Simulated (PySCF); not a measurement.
C$_{3}$H$_{11}$NOSi$_{2}$ (SMILES C/C(=C\[SiH2]N)O[SiH3])

Input

```
{"job": {"kind": "nmr", "xc": "PBE", "basis": "pcSseg-1", "pop": false}, "charge": 0, "multiplicity": 1}
C      0.055466    -1.448557     1.022381
C      0.554337    -0.253986     0.269222
C     -0.127832     0.412514    -0.656647
Si    -1.844754     0.020868    -1.285917
N     -2.901474    -0.099059     0.078134
O      1.812704     0.079648     0.649155
Si     3.009365     1.100046     0.279634
H     -0.985249    -1.639900     0.789860
H      0.656006    -2.319669     0.761486
H      0.168351    -1.277987     2.092293
H      0.379890     1.246596    -1.121894
H     -1.953223    -1.288568    -1.939113
H     -2.197806     1.074084    -2.255305
H     -3.870790    -0.316590    -0.089283
H     -2.834781     0.604506     0.796767
H      3.260344     1.821379     1.524752
H      2.700005     2.045428    -0.794223
H      4.119442     0.239247    -0.121302
```

Run with:

```sh
OMP_NUM_THREADS=1 python ens_run.py task.json out
```

Geometry: GFN2-xTB.

Theory: PBE/pcSseg-1, SCF density, gas phase, non-relativistic in PySCF 2.14.0.

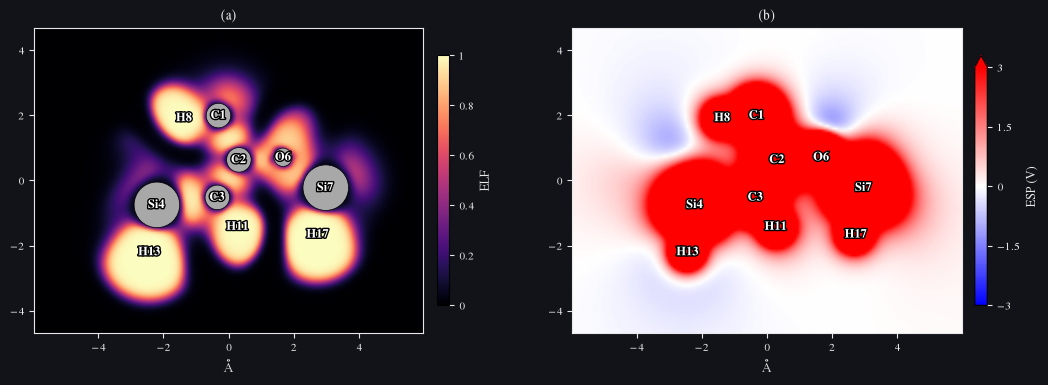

Figure 1. (a) ELF; (b) molecular electrostatic potential on the plane of atoms C1, C2 and C3. Grey discs cover the atomic cores in the ELF map.

Q: Read the bonding off the picture.

A:
- The section cuts through C, Si, O and H sites.
- C–C (1.33 Å): the ELF peaks at about 0.90 between the atoms; a multiple bond.
- C–O (1.36 Å): the ELF peaks at about 0.85 between the atoms; a shared but strongly polarised pair.
- Si–O (1.62 Å): the ELF peaks at about 0.85 between the atoms; a polar covalent bond.
- C–Si (1.87 Å): the ELF peaks at about 0.95 between the atoms; a covalent bond.
- C–C (1.50 Å): the ELF peaks at about 0.95 between the atoms: localised, covalent bonding.
- The ELF also peaks beside O6, away from the bonds: lone-pair regions.
- In this plane, outside the dense part of the molecule, the potential is most negative (−1.1 V) near O6.

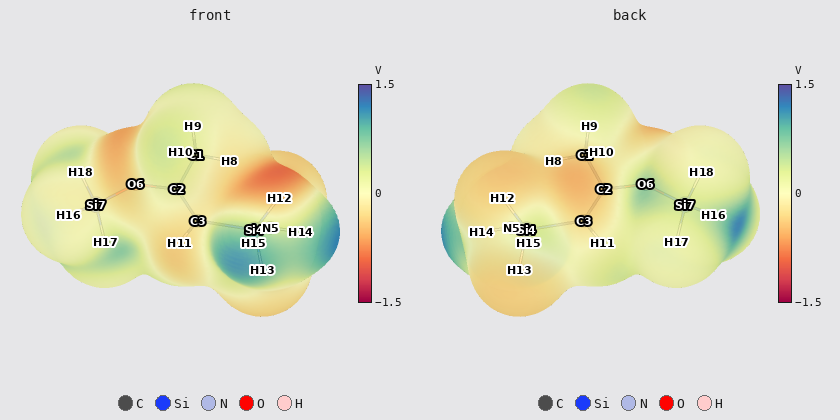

Figure 2. The molecular electrostatic potential painted on the density surface at 0.001 e/bohr³, seen from the front and from behind; red is negative and blue positive.

Q: Describe the electrostatic potential map.

A: The most negative region (about −0.9 V) lies over N5, the most positive (about +1.2 V) over Si7, H14 and H15.

Q: How polar is the molecule by this calculation?

A: Its dipole moment is 1.00 D.

Time and hardware: the PBE/pcSseg-1 NMR shielding run behind this (18 atoms in its input) took 43 s (wall time) on one thread of Intel Xeon Platinum 8488C, with a peak memory of 0.71 GiB. The host was shared, so the time is rough.
